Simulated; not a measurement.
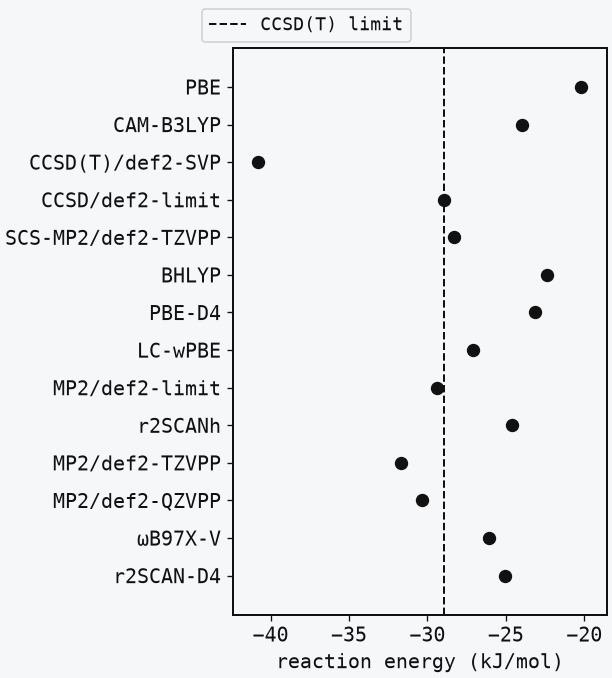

Electronic reaction energy of C₃H₆Cl₂ (CC(Cl)CCl) + CH₃Cl (CCl) → C₄H₈Cl₂ (CC(Cl)CCCl) + HCl (Cl) (SMILES in brackets) at several levels (functionals in def2-TZVPP unless a basis is named), isolated molecules at PBE0-D4 triple-zeta geometries, minima by their frequencies, no zero-point or thermal terms. The line is frozen-core CCSD(T) at the basis limit (MP2 extrapolated from triple and quadruple zeta, plus CCSD(T) less MP2 in a smaller set). No dispersion term is added to PBE, CAM-B3LYP, BHLYP, LC-wPBE and r2SCANh. The distance of CCSD(T)/def2-SVP, SCS-MP2/def2-TZVPP, MP2/def2-TZVPP and MP2/def2-QZVPP to the limit includes basis error.

What range do the values span, the line included?

Answer. From −40.8 kJ/mol (CCSD(T)/def2-SVP) to −20.2 kJ/mol (PBE).

Give the values.

Answer.
| level | kJ/mol | less CCSD(T) limit |
| --- | --- | --- |
| PBE | −20.2 | 8.8 |
| CAM-B3LYP | −23.9 | 5.0 |
| CCSD(T)/def2-SVP | −40.8 | −11.8 |
| CCSD/def2-limit | −29.0 | 0.0 |
| SCS-MP2/def2-TZVPP | −28.3 | 0.6 |
| BHLYP | −22.4 | 6.6 |
| PBE-D4 | −23.2 | 5.8 |
| LC-wPBE | −27.1 | 1.9 |
| MP2/def2-limit | −29.4 | −0.4 |
| r2SCANh | −24.6 | 4.4 |
| MP2/def2-TZVPP | −31.7 | −2.7 |
| MP2/def2-QZVPP | −30.3 | −1.4 |
| ωB97X-V | −26.1 | 2.9 |
| r2SCAN-D4 | −25.0 | 3.9 |
| CCSD(T) limit | −29.0 | 0.0 |

Known limits of this run: one conformer of each flexible molecule.
